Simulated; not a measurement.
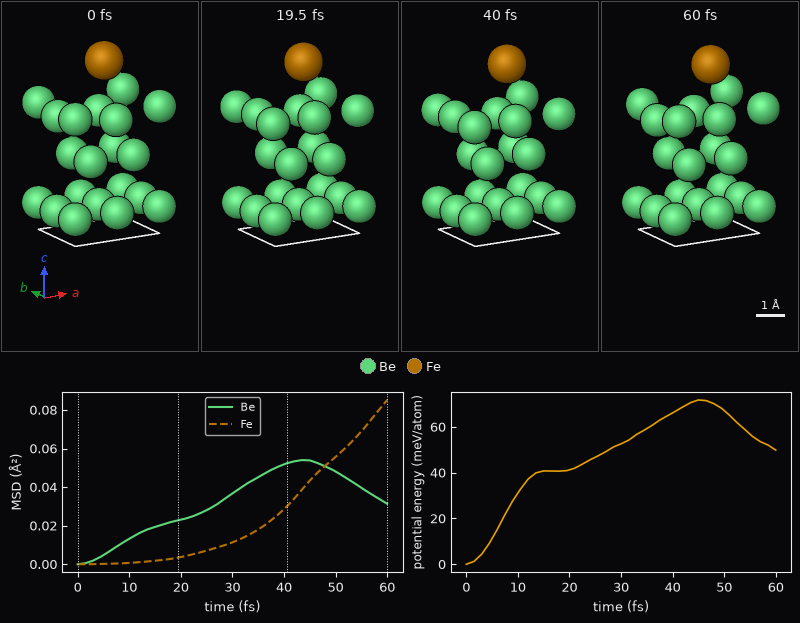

A Born-Oppenheimer molecular dynamics run of Fe on Be(0001) (13 atoms in the cell), 60 fs long. Frames and the history of the run. Style: spheres-only. Shown: the simulation cell, with the vacuum cut short, slightly off an axis.

Computed with DFT r2SCAN, scalar-relativistic, plane waves, PAW. Settings: plane-wave cutoff 500 eV; k-point mesh 3 × 3 × 1; Fermi-Dirac smearing 0.05 eV; spin collinear; low-accuracy preset; 4 atoms held fixed; Langevin thermostat (NVT); set temperature 900 K; time step 1.5 fs; friction 0.02 per fs.

Describe the run.

In the second half of the run the atoms are, in the root-mean-square, this far from where they began (common drift taken out): Be 0.21 Å, Fe 0.21 Å. The run lasts only 60 fs, too short to tell vibration from diffusion. The mean temperature in the second half is 636 K (standard deviation 130 K). The potential energy in the second half lies on average 61.7 meV per atom above the first frame.

Limits of the set-up: the k-point mesh is coarse for a cell with partly filled bands; the program's low-accuracy preset was used; the periodic images lie only 4.6 Å apart, so the values are limited by the cell's size.

The run took 17 min on 2 threads of Intel(R) Xeon(R) Platinum 8259CL CPU @ 2.50GHz (Skylake/Cascade Lake) (shared host), peak memory 0.93 GiB.
